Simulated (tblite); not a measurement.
**Run report: C₃H₁₀O₃Si, geometry relaxation (part 1 of 2)**

C₃H₁₀O₃Si (trimethoxysilane), SMILES CO[SiH](OC)OC, computed with GFN2-xTB geometry optimisation, gas phase (tblite 0.8.0).

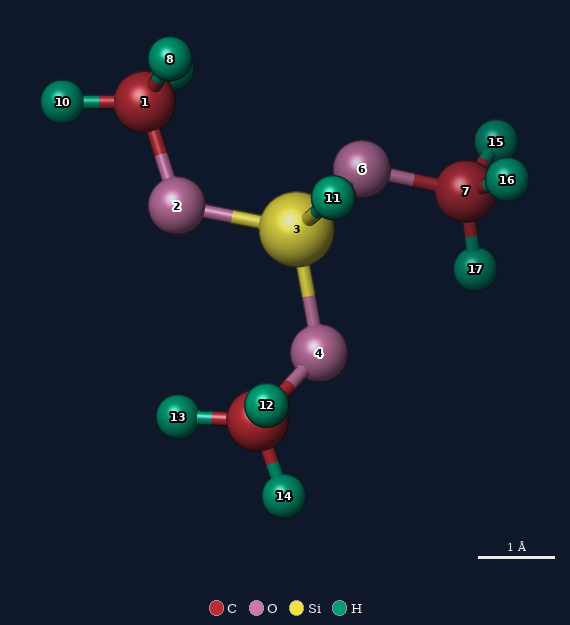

The structure as given in the input (ball-and-stick view, seen at a tilt; atoms are numbered from 1 in the order of the input). Bond lengths as drawn: C–H 1.06 to 1.11 Å, C–O 1.42 to 1.44 Å, H–Si 1.49 Å and O–Si 1.62 to 1.67 Å.

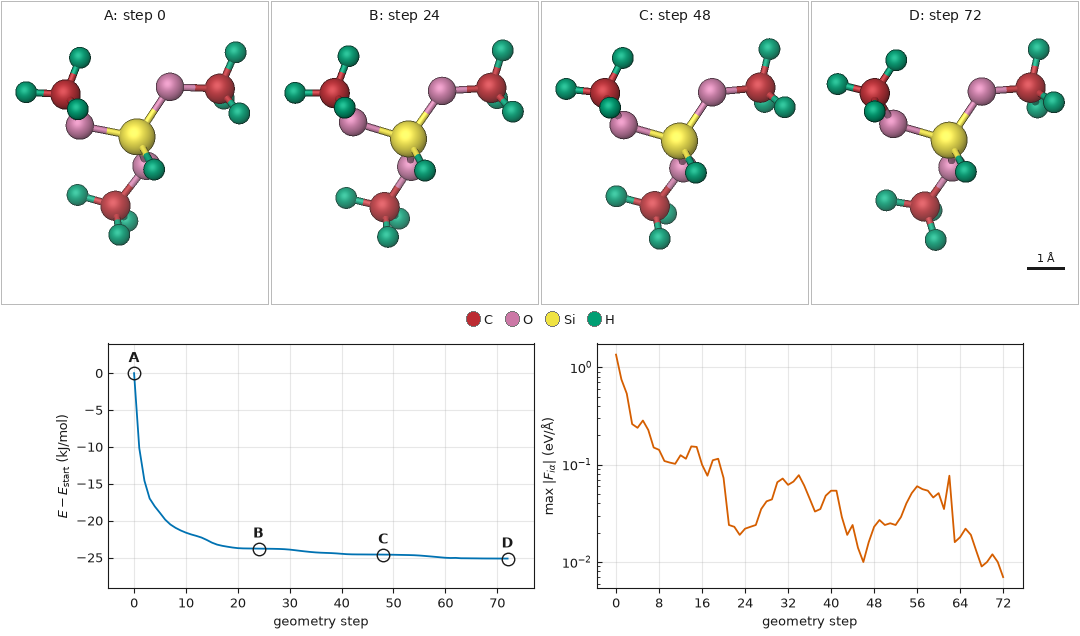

Frames of the relaxation (ball-and-stick view, seen at a tilt) above the curves, on which the letters mark them (steps are counted from 0).

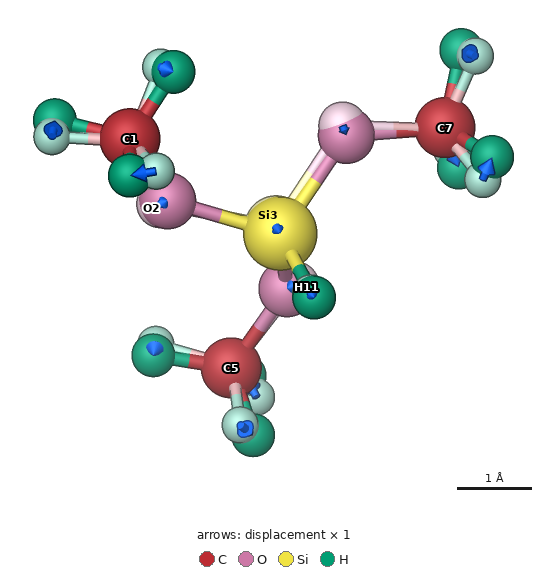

Start (faint) and end (solid) with the displacements as blue arrows, at true length (ball-and-stick view, seen at a tilt). The two geometries are laid on each other by the best rigid fit. The energy falls by 25.1 kJ/mol in 72 geometry steps. The largest force component goes from 1.3 to 0.007 eV/Å. The largest moves after the best rigid fit, 0.37 Å, are those of H8 and H14. By element the largest moves are H 0.37 Å, O 0.16 Å, Si 0.14 Å, C 0.05 Å. Distances before and after: Si3–O4 1.673 → 1.617 Å, C1–O2 1.444 → 1.398 Å, Si3–O6 1.651 → 1.617 Å, O4–C5 1.431 → 1.398 Å. Among the angles that change: Si3–O4–C5 117.8° → 128.2°, C1–O2–Si3 118.8° → 128.1°, Si3–O6–C7 119.8° → 127.8°. (Atoms are counted from 1 in the order of the input.)

The input and output of the run follow.

The input:
```
{"job": {"kind": "relax", "xc": "GFN2-xTB", "basis": "xTB"}, "charge": 0, "multiplicity": 1}
C      2.268900    -1.249600     0.605000
O      0.824800    -1.242500     0.617500
Si     0.043200    -0.033200    -0.127800
O     -1.595200    -0.076500     0.208400
C     -2.262600    -1.339300     0.113300
O      0.642300     1.443400     0.303300
C     -0.032000     2.623600    -0.103800
H      2.644000    -1.262900    -0.412500
H      2.667000    -0.381200     1.139600
H      2.598500    -2.145600     1.128600
H      0.186700    -0.196000    -1.598000
H     -2.201400    -1.730700    -0.921000
H     -1.879900    -2.069300     0.830300
H     -3.310600    -1.180100     0.323100
H      0.539300     3.500000     0.245200
H     -0.123800     2.678500    -1.163100
H     -1.023200     2.685300     0.371900
```

The first line tells a small driver script what to run in tblite; the rest is the geometry in Å.

Launched with:
```bash
OMP_NUM_THREADS=1 python <driver script> task.json out
```

Log:
```
step      E/eV     max force
  0    -695.85257    1.594
  1    -695.95766    0.959
  2    -696.00373    0.569
  3    -696.02863    0.366
  4    -696.03984    0.242
  5    -696.04897    0.287
  6    -696.05838    0.230
  7    -696.06518    0.183
  8    -696.06990    0.148
  9    -696.07362    0.119
 10    -696.07667    0.150
 11    -696.07914    0.125
 12    -696.08120    0.136
 13    -696.08353    0.124
 14    -696.08687    0.192
 15    -696.09065    0.216
 16    -696.09344    0.138
 17    -696.09515    0.107
 18    -696.09641    0.112
 19    -696.09756    0.117
 20    -696.09841    0.075
 21    -696.09877    0.030
 22    -696.09888    0.024
 23    -696.09897    0.021
 24    -696.09908    0.023
 25    -696.09918    0.029
 26    -696.09928    0.026
 27    -696.09939    0.038
 28    -696.09956    0.049
 29    -696.09989    0.057
 30    -696.10047    0.082
 31    -696.10131    0.098
 32    -696.10220    0.080
 33    -696.10303    0.069
 34    -696.10379    0.079
 35    -696.10440    0.062
 36    -696.10483    0.045
 37    -696.10510    0.040
 38    -696.10537    0.044
 39    -696.10579    0.054
 40    -696.10636    0.064
 41    -696.10689    0.060
 42    -696.10714    0.031
 43    -696.10723    0.024
 44    -696.10727    0.029
 45    -696.10733    0.016
 46    -696.10738    0.011
 47    -696.10741    0.016
 48    -696.10746    0.024
 49    -696.10756    0.030
 50    -696.10770    0.032
 51    -696.10786    0.031
 52    -696.10800    0.031
 53    -696.10814    0.036
 54    -696.10836    0.054
 55    -696.10877    0.068
 56    -696.10935    0.064
 57    -696.10997    0.061
 58    -696.11061    0.064
 59    -696.11130    0.061
 60    -696.11193    0.057
 61    -696.11226    0.045
 62    -696.11211    0.089
 63    -696.11262    0.019
 64    -696.11266    0.018
 65    -696.11275    0.028
 66    -696.11281    0.025
 67    -696.11291    0.016
 68    -696.11295    0.012
 69    -696.11298    0.012
 70    -696.11301    0.012
 71    -696.11303    0.011
 72    -696.11305    0.007
```

Trajectory as extended XYZ (Å, eV, eV/Å), 28 of the 73 frames kept, from step=0 to step=72:
```
17
Properties=species:S:1:pos:R:3:forces:R:3 step=0 energy=-695.85257
C     2.2689   -1.2496    0.6050   -0.7390  -0.1310   0.4740
O     0.8248   -1.2425    0.6175    1.1870   0.4780  -0.0610
Si    0.0432   -0.0332   -0.1278   -0.9600   0.6550  -0.1440
O    -1.5952   -0.0765    0.2084    1.1110  -1.1340  -0.1390
C    -2.2626   -1.3393    0.1133    0.0520   0.4380  -0.4300
O     0.6423    1.4434    0.3033   -0.7320  -0.3850  -0.3860
C    -0.0320    2.6236   -0.1038    0.1920   0.2950   1.3490
H     2.6440   -1.2629   -0.4125   -0.0380   0.0520  -0.0960
H     2.6670   -0.3812    1.1396   -0.1980  -0.0430  -0.2050
H     2.5985   -2.1456    1.1286   -0.1220  -0.0980  -0.0300
H     0.1867   -0.1960   -1.5980    0.0100   0.0360   0.2910
H    -2.2014   -1.7307   -0.9210    0.2100   0.0910   0.5180
H    -1.8799   -2.0693    0.8303    0.2000   0.1660  -0.2090
H    -3.3106   -1.1801    0.3231   -0.3040   0.2440   0.1600
H     0.5393    3.5000    0.2452    0.0460  -0.3910  -0.0530
H    -0.1238    2.6785   -1.1631   -0.1330  -0.0920  -0.7740
H    -1.0232    2.6853    0.3719    0.2190  -0.1830  -0.2660
17
Properties=species:S:1:pos:R:3:forces:R:3 step=3 energy=-696.02863
C     2.2541   -1.2529    0.6157    0.2050   0.0440  -0.0620
O     0.8560   -1.1998    0.6081   -0.1070   0.1910   0.0530
Si    0.0229   -0.0216   -0.1376    0.2610  -0.1200  -0.2260
O    -1.5508   -0.1311    0.2080   -0.0680  -0.0020   0.1790
C    -2.2669   -1.3285    0.1063   -0.1160  -0.1910   0.0860
O     0.6021    1.4301    0.2893   -0.1450   0.0760   0.0740
C    -0.0282    2.6286   -0.0814   -0.1030   0.0030  -0.2560
H     2.6393   -1.2605   -0.4075    0.0100  -0.0150   0.0450
H     2.6577   -0.3819    1.1299    0.0540   0.0620   0.0110
H     2.5887   -2.1541    1.1291   -0.1820  -0.0650   0.0240
H     0.1873   -0.1935   -1.5838    0.0250   0.0110  -0.1160
H    -2.1889   -1.7297   -0.9024    0.0320  -0.0910  -0.0790
H    -1.8710   -2.0575    0.8135    0.0220  -0.0750  -0.0420
H    -3.3205   -1.1612    0.3310    0.0350   0.2430   0.0480
H     0.5532    3.4862    0.2512    0.1950  -0.1260   0.1240
H    -0.1290    2.6746   -1.1725   -0.0200   0.0310   0.1420
H    -1.0200    2.6769    0.3632   -0.0960   0.0260  -0.0060
17
Properties=species:S:1:pos:R:3:forces:R:3 step=5 energy=-696.04897
C     2.2604   -1.2511    0.6160   -0.0060   0.0440   0.0440
O     0.8603   -1.1788    0.6095    0.0780  -0.0930   0.1270
Si    0.0292   -0.0240   -0.1523   -0.0810   0.0430  -0.0450
O    -1.5414   -0.1460    0.2178   -0.0100   0.0750   0.0660
C    -2.2732   -1.3353    0.1085    0.0710  -0.0200  -0.0220
O     0.5831    1.4303    0.2897    0.0010   0.0060   0.0470
C    -0.0331    2.6306   -0.0872   -0.0500   0.0490   0.1190
H     2.6393   -1.2610   -0.4044    0.0800  -0.0340  -0.0670
H     2.6592   -0.3785    1.1281    0.1430   0.0390   0.0490
H     2.5752   -2.1598    1.1306   -0.1370   0.0080   0.0130
H     0.1892   -0.1923   -1.5889    0.0410  -0.0120  -0.2840
H    -2.1844   -1.7347   -0.9017   -0.0730  -0.0590  -0.0430
H    -1.8677   -2.0602    0.8074   -0.0500  -0.2080   0.0840
H    -3.3213   -1.1420    0.3360    0.0490   0.1220   0.0230
H     0.5677    3.4742    0.2597    0.0430  -0.1490   0.0360
H    -0.1317    2.6757   -1.1690   -0.0240   0.0760  -0.1230
H    -1.0248    2.6769    0.3602   -0.0750   0.1110  -0.0230
17
Properties=species:S:1:pos:R:3:forces:R:3 step=8 energy=-696.06990
C     2.2677   -1.2439    0.6194   -0.0460   0.0070   0.0080
O     0.8687   -1.1604    0.6201    0.0000   0.0320  -0.0830
Si    0.0304   -0.0260   -0.1722   -0.0290  -0.0230  -0.0080
O    -1.5315   -0.1580    0.2328    0.0530  -0.0730  -0.0990
C    -2.2714   -1.3440    0.1116    0.0600   0.0380   0.0240
O     0.5610    1.4293    0.2931   -0.0210  -0.0570  -0.0740
C    -0.0434    2.6348   -0.0862    0.0140  -0.0400   0.0270
H     2.6479   -1.2655   -0.4048    0.0310  -0.0200   0.0580
H     2.6788   -0.3729    1.1313    0.1110  -0.0800   0.0050
H     2.5464   -2.1640    1.1342    0.0230   0.0580   0.0250
H     0.1954   -0.1920   -1.6227   -0.0020   0.0060   0.0260
H    -2.1894   -1.7452   -0.9031   -0.0950   0.0420   0.0810
H    -1.8738   -2.0846    0.8076   -0.1420  -0.0410  -0.0050
H    -3.3128   -1.1098    0.3433    0.0900  -0.0780  -0.0070
H     0.5878    3.4472    0.2739   -0.0630   0.0230   0.0030
H    -0.1367    2.6871   -1.1731    0.0120   0.0750   0.0340
H    -1.0390    2.6921    0.3548    0.0030   0.1300  -0.0140
17
Properties=species:S:1:pos:R:3:forces:R:3 step=11 energy=-696.07914
C     2.2679   -1.2403    0.6219    0.0810  -0.0380  -0.0040
O     0.8729   -1.1508    0.6158    0.0210   0.0150  -0.0430
Si    0.0299   -0.0297   -0.1850    0.0820  -0.0130  -0.0750
O    -1.5228   -0.1693    0.2285   -0.0130  -0.0250  -0.0120
C    -2.2657   -1.3465    0.1159   -0.1020  -0.0720   0.0080
O     0.5493    1.4242    0.2859   -0.0300   0.0570  -0.0380
C    -0.0471    2.6342   -0.0834   -0.0050   0.0650  -0.0620
H     2.6566   -1.2705   -0.3984    0.0200  -0.0160   0.0230
H     2.7022   -0.3801    1.1341    0.0030  -0.0280   0.0030
H     2.5364   -2.1593    1.1400    0.0470  -0.0270   0.0510
H     0.1980   -0.1913   -1.6362   -0.0080  -0.0030   0.0420
H    -2.2041   -1.7461   -0.8966   -0.0230  -0.0270  -0.0470
H    -1.8940   -2.1025    0.8090   -0.0110   0.0090   0.0140
H    -3.3004   -1.1045    0.3470   -0.1000  -0.0210   0.0500
H     0.5890    3.4385    0.2813   -0.0060   0.0720   0.0310
H    -0.1372    2.7024   -1.1708    0.0170   0.0360   0.0460
H    -1.0448    2.7158    0.3510    0.0270   0.0170   0.0130
17
Properties=species:S:1:pos:R:3:forces:R:3 step=13 energy=-696.08353
C     2.2733   -1.2418    0.6238    0.0470  -0.0390   0.0260
O     0.8789   -1.1434    0.6092    0.0840  -0.0510   0.0240
Si    0.0340   -0.0317   -0.1971   -0.0510   0.0430   0.0660
O    -1.5170   -0.1803    0.2241   -0.0270  -0.0300   0.0050
C    -2.2705   -1.3523    0.1181   -0.0650  -0.0130  -0.0390
O     0.5393    1.4251    0.2778    0.0130   0.0550  -0.0030
C    -0.0489    2.6394   -0.0846    0.0050   0.0990   0.0480
H     2.6632   -1.2746   -0.3930    0.0650  -0.0390  -0.0500
H     2.7152   -0.3867    1.1356   -0.0140   0.0280   0.0240
H     2.5352   -2.1591    1.1475    0.0350  -0.0560   0.0370
H     0.1988   -0.1912   -1.6397    0.0150  -0.0220  -0.1100
H    -2.2143   -1.7485   -0.8955   -0.0360  -0.0620  -0.0500
H    -1.9062   -2.1109    0.8103    0.0320  -0.0110   0.0310
H    -3.3023   -1.1038    0.3533   -0.1150   0.0050   0.0450
H     0.5888    3.4397    0.2878    0.0140   0.0570   0.0190
H    -0.1362    2.7140   -1.1672    0.0030   0.0530  -0.0930
H    -1.0454    2.7301    0.3496   -0.0050  -0.0170   0.0210
17
Properties=species:S:1:pos:R:3:forces:R:3 step=16 energy=-696.09344
C     2.2952   -1.2509    0.6302   -0.0130   0.0100   0.0030
O     0.9021   -1.1318    0.5951    0.0250  -0.0030   0.0280
Si    0.0389   -0.0330   -0.2156   -0.0980   0.0150   0.0960
O    -1.5104   -0.2107    0.2135   -0.0330  -0.0160   0.0080
C    -2.2919   -1.3693    0.1196    0.0350   0.0420  -0.0200
O     0.5188    1.4358    0.2579    0.0230  -0.0100   0.0200
C    -0.0526    2.6649   -0.0854    0.0080   0.0040   0.0370
H     2.6907   -1.2923   -0.3850    0.1000  -0.0740   0.0010
H     2.7443   -0.3991    1.1429   -0.0300   0.0370   0.0060
H     2.5393   -2.1663    1.1704    0.0050  -0.0140  -0.0450
H     0.2027   -0.1942   -1.6621    0.0090  -0.0090  -0.0230
H    -2.2471   -1.7639   -0.8983   -0.0880  -0.0610   0.0660
H    -1.9329   -2.1308    0.8157    0.0160   0.0210  -0.0550
H    -3.3204   -1.1037    0.3735    0.0520   0.0020  -0.0410
H     0.5901    3.4540    0.3059    0.0220   0.0030  -0.0210
H    -0.1326    2.7526   -1.1685   -0.0090   0.0890  -0.0540
H    -1.0480    2.7627    0.3501   -0.0250  -0.0370  -0.0040
17
Properties=species:S:1:pos:R:3:forces:R:3 step=19 energy=-696.09756
C     2.3026   -1.2532    0.6313    0.0080   0.0090  -0.0170
O     0.9098   -1.1298    0.5928   -0.0290   0.0300  -0.0270
Si    0.0343   -0.0325   -0.2126    0.0670  -0.0130  -0.0520
O    -1.5143   -0.2178    0.2111    0.0000   0.0440  -0.0060
C    -2.2971   -1.3721    0.1186   -0.0100  -0.0200   0.0190
O     0.5160    1.4399    0.2537   -0.0240   0.0030  -0.0180
C    -0.0529    2.6735   -0.0851   -0.0050  -0.0220  -0.0440
H     2.7101   -1.3060   -0.3813    0.0240  -0.0190   0.0490
H     2.7483   -0.3992    1.1454   -0.0130  -0.0040  -0.0230
H     2.5430   -2.1700    1.1725   -0.0120   0.0170  -0.0190
H     0.2039   -0.1960   -1.6667   -0.0180   0.0090   0.1150
H    -2.2672   -1.7762   -0.8945   -0.0290  -0.0250  -0.0090
H    -1.9378   -2.1340    0.8122    0.0240  -0.0110  -0.0090
H    -3.3229   -1.1046    0.3754    0.0010   0.0180  -0.0060
H     0.5920    3.4607    0.3087   -0.0010  -0.0270  -0.0040
H    -0.1319    2.7742   -1.1715    0.0020   0.0280   0.0720
H    -1.0500    2.7672    0.3500    0.0150  -0.0160  -0.0210
17
Properties=species:S:1:pos:R:3:forces:R:3 step=21 energy=-696.09877
C     2.3055   -1.2534    0.6316   -0.0010  -0.0010   0.0000
O     0.9131   -1.1259    0.5901    0.0020  -0.0120  -0.0170
Si    0.0348   -0.0326   -0.2150    0.0170   0.0050  -0.0030
O    -1.5139   -0.2206    0.2094    0.0010   0.0110  -0.0240
C    -2.2993   -1.3741    0.1191   -0.0060  -0.0080   0.0020
O     0.5117    1.4410    0.2501    0.0030   0.0060  -0.0160
C    -0.0535    2.6761   -0.0858   -0.0030  -0.0020  -0.0010
H     2.7203   -1.3131   -0.3768    0.0010   0.0060   0.0050
H     2.7508   -0.3996    1.1451    0.0020   0.0030  -0.0130
H     2.5424   -2.1705    1.1728   -0.0160   0.0090   0.0160
H     0.2037   -0.1962   -1.6636   -0.0090  -0.0010   0.0210
H    -2.2779   -1.7829   -0.8926    0.0010   0.0050  -0.0220
H    -1.9394   -2.1373    0.8100    0.0230  -0.0100   0.0160
H    -3.3233   -1.1025    0.3765   -0.0140   0.0150   0.0190
H     0.5933    3.4604    0.3105   -0.0040  -0.0210   0.0140
H    -0.1318    2.7858   -1.1697    0.0030   0.0000   0.0100
H    -1.0505    2.7696    0.3482    0.0000  -0.0050  -0.0070
17
Properties=species:S:1:pos:R:3:forces:R:3 step=24 energy=-696.09908
C     2.3061   -1.2535    0.6318   -0.0010   0.0010   0.0010
O     0.9140   -1.1264    0.5876   -0.0010  -0.0080  -0.0020
Si    0.0359   -0.0323   -0.2155   -0.0190  -0.0040   0.0070
O    -1.5138   -0.2210    0.2061   -0.0070  -0.0090  -0.0100
C    -2.3002   -1.3752    0.1194    0.0060   0.0060  -0.0040
O     0.5115    1.4417    0.2476    0.0140  -0.0070   0.0020
C    -0.0541    2.6765   -0.0858    0.0010   0.0000   0.0050
H     2.7226   -1.3140   -0.3756    0.0040  -0.0040  -0.0050
H     2.7520   -0.3994    1.1438   -0.0030   0.0090  -0.0030
H     2.5405   -2.1697    1.1752   -0.0050   0.0030   0.0150
H     0.2028   -0.1965   -1.6620    0.0010  -0.0040  -0.0220
H    -2.2802   -1.7834   -0.8937   -0.0060   0.0070   0.0150
H    -1.9379   -2.1386    0.8109    0.0040   0.0190  -0.0130
H    -3.3240   -1.1009    0.3790    0.0200  -0.0050   0.0100
H     0.5932    3.4585    0.3129    0.0010   0.0010   0.0170
H    -0.1314    2.7884   -1.1689    0.0020   0.0040  -0.0140
H    -1.0510    2.7699    0.3472   -0.0110  -0.0080   0.0010
17
Properties=species:S:1:pos:R:3:forces:R:3 step=27 energy=-696.09939
C     2.3063   -1.2535    0.6318   -0.0020   0.0000   0.0010
O     0.9140   -1.1292    0.5846   -0.0080   0.0120  -0.0010
Si    0.0351   -0.0326   -0.2149    0.0130  -0.0070  -0.0350
O    -1.5156   -0.2202    0.2010    0.0070   0.0180   0.0130
C    -2.3001   -1.3752    0.1191    0.0020   0.0110   0.0020
O     0.5141    1.4415    0.2454   -0.0130  -0.0090   0.0000
C    -0.0543    2.6763   -0.0855    0.0060  -0.0050  -0.0020
H     2.7258   -1.3159   -0.3747   -0.0070  -0.0130   0.0080
H     2.7512   -0.3970    1.1414   -0.0130   0.0020   0.0000
H     2.5380   -2.1678    1.1796    0.0110   0.0080   0.0060
H     0.2016   -0.1976   -1.6620    0.0020  -0.0010  -0.0170
H    -2.2839   -1.7832   -0.8935   -0.0080  -0.0050   0.0010
H    -1.9338   -2.1367    0.8099    0.0050   0.0070  -0.0090
H    -3.3221   -1.1002    0.3832    0.0000  -0.0120   0.0120
H     0.5926    3.4564    0.3177   -0.0120   0.0090   0.0080
H    -0.1304    2.7917   -1.1692    0.0090  -0.0010   0.0160
H    -1.0527    2.7672    0.3460    0.0080  -0.0130  -0.0030
17
Properties=species:S:1:pos:R:3:forces:R:3 step=29 energy=-696.09989
C     2.3064   -1.2534    0.6323   -0.0140   0.0030   0.0060
O     0.9135   -1.1313    0.5796   -0.0010   0.0150  -0.0020
Si    0.0346   -0.0341   -0.2192    0.0360   0.0100  -0.0430
O    -1.5167   -0.2180    0.1946    0.0220   0.0390   0.0150
C    -2.2994   -1.3733    0.1189   -0.0030   0.0060   0.0100
O     0.5160    1.4395    0.2417   -0.0270   0.0020  -0.0130
C    -0.0539    2.6755   -0.0845    0.0040  -0.0090   0.0080
H     2.7300   -1.3209   -0.3725   -0.0160  -0.0210   0.0180
H     2.7486   -0.3928    1.1377   -0.0180  -0.0020   0.0000
H     2.5353   -2.1638    1.1883    0.0200   0.0160  -0.0080
H     0.2003   -0.1996   -1.6663    0.0040   0.0000  -0.0160
H    -2.2912   -1.7833   -0.8920   -0.0060  -0.0060  -0.0320
H    -1.9272   -2.1326    0.8066    0.0240  -0.0330   0.0230
H    -3.3182   -1.1006    0.3921   -0.0440   0.0010   0.0140
H     0.5904    3.4542    0.3272   -0.0270  -0.0040  -0.0100
H    -0.1276    2.7971   -1.1682    0.0210  -0.0030   0.0350
H    -1.0548    2.7616    0.3437    0.0240  -0.0140  -0.0050
```

Run time: the GFN2-xTB geometry optimisation behind this (17 atoms in its input) took 0.9 s of wall time on one thread of Arm Neoverse V2. The host was shared with other jobs.
